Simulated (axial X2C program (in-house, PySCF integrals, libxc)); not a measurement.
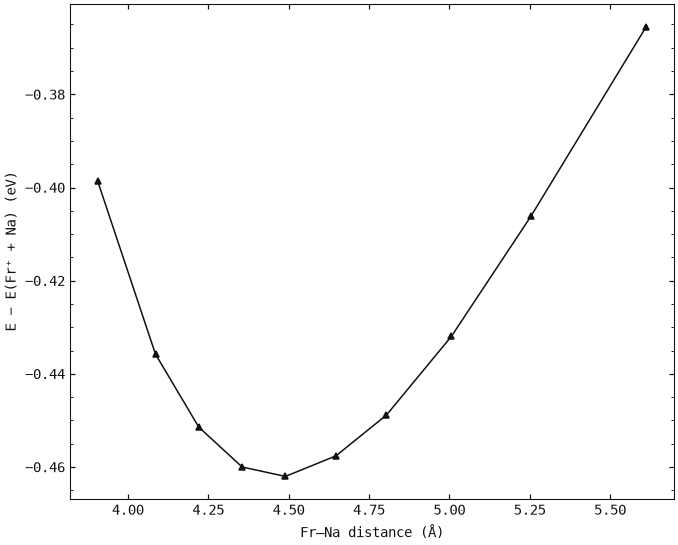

Fig. 1: Energy at 10 bond lengths, for one set of occupations held fixed; the line joins the points. A polynomial of degree 6 through 9 points gives rₑ = 4.471 Å, ωₑ = 62.10 cm⁻¹, ωₑxₑ = 0.63 cm⁻¹ and Bₑ = 0.04047 cm⁻¹. The minimum lies 0.46 eV below Fr⁺ + Na, each computed as one determinant at the same level.

**Run report: FrNa⁺, relativistic diatomic calculation**

FrNa⁺, single determinant with M_S = 1/2 and |Λ| = 0. Computed at this level: PW91, spin-free X2C-1e, Fr dyall-cv3z, Na dyall-cv3z (cores contracted) (axial X2C program (in-house, PySCF integrals, libxc)).

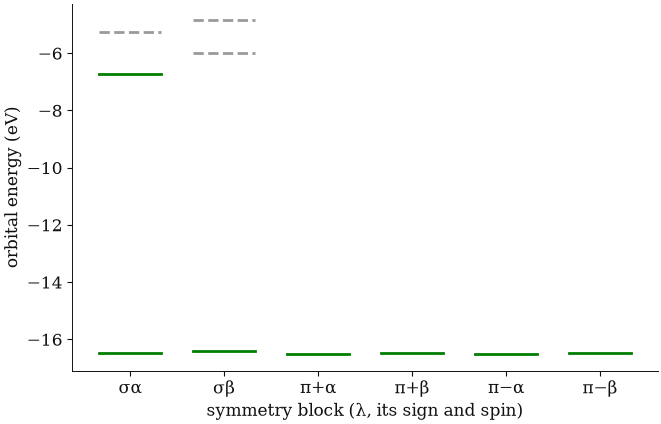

Fig. 2: Orbital energies near the frontier at 4.49 Å, filled (solid) and empty (dashed); a label such as π−α means λ = −1 and α spin. The highest filled orbital (σα; 58 % Na s, 22 % Fr s) lies at −6.71 eV, the lowest empty one (σβ; 41 % Na s, 40 % Fr s) at −6.00 eV.

Input and output of the run follow.

## Input file
```
{"zs": [87, 11], "q": 1, "bas": ["dyall-cv3z", "dyall-cv3z"], "levels": ["PBE0", "HF", "PW91"], "cc": true, "r0": 3.78, "thr": -1.0, "nmax": 90, "npts": 10, "nst": 2, "ntry": 6}
```

The line is the task of a batch: nuclear charges, charge, bases, the levels to run, a first guess of the distance and further settings. This report covers PW91 without spin-orbit coupling. The log is that of the reference distance 4.49 Å.

Launched within a batch (the task file carries these settings):
```bash
python <driver script> task.json out
```

## The program's output
```
spin-free X2C-1e  PW91
basis functions 253  fitting functions 1250  grid points 5091
iter        total energy     max residual
   1     -24430.122261415     2.06e-01
   2     -24430.127341605     4.89e-03
   3     -24430.127369246     1.53e-03
   4     -24430.127402571     5.35e-04
   5     -24430.127411859     1.73e-04
   6     -24430.127412399     1.48e-05
   7     -24430.127412406     6.85e-06
   8     -24430.127412408     6.79e-07
converged
one-electron -33493.40582483  Coulomb 9405.94247899  exact exchange 0.00000000  xc functional -455.45306231  nuclear repulsion 112.78899574
```

## The points of the curve

```
R (Å)    E (hartree)  dipole (D; origin at the first atom, positive when the second is positive)  highest filled (eV)  lowest empty (eV)
3.906  −24430.125084                                                                        6.11                −7.00              −6.28
4.086  −24430.126448                                                                        6.37                −6.91              −6.20
4.221  −24430.127024                                                                        6.54                −6.85              −6.14
4.355  −24430.127338                                                                        6.70                −6.78              −6.07
4.490  −24430.127412                                                                        6.85                −6.71              −6.00
4.647  −24430.127250                                                                        7.00                −6.63              −5.90
4.804  −24430.126928                                                                        7.14                −6.56              −5.81
5.006  −24430.126307                                                                        7.30                −6.46              −5.69
5.253  −24430.125361                                                                        7.46                −6.35              −5.57
5.612  −24430.123863                                                                        7.68                −6.20              −5.47
```

## Summary

- outcome: converged
- bond length rₑ: 4.471 Å
- ωₑ: 62.10 cm⁻¹
- energy at the minimum: −24430.12741 hartree
- depth below the fragments: 0.46 eV
- largest ⟨S²⟩ along the curve: 0.75
- hardware: 1 thread of Arm Neoverse V1, 24 GiB of memory available, shared host
- wall time: 3.8 s
